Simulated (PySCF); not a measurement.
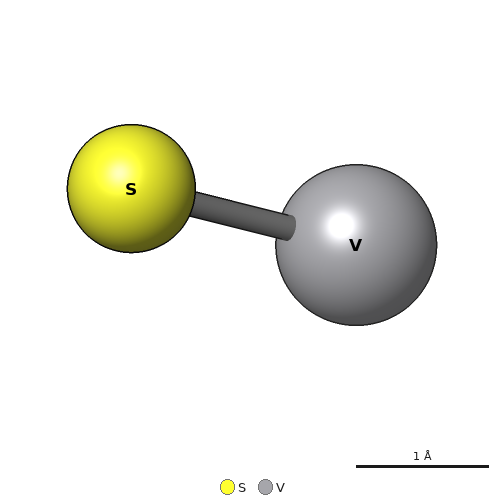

State: neutral, quartet. The geometry was computed by an optimisation with PBE0-D3(BJ)/def2-SVP. No frequency run is at hand to confirm it as a minimum. Other spin states may lie lower.

Identify the structure.

It has 2 atoms: 1 vanadium and 1 sulfur (VS). SMILES: `[S][V]`. This geometry has C∞v symmetry. It is an open-shell species.

The PBE0-D3(BJ)/def2-SVP geometry optimisation behind this (2 atoms in its input) took 3.2 s of wall time on one thread (processor not recorded).
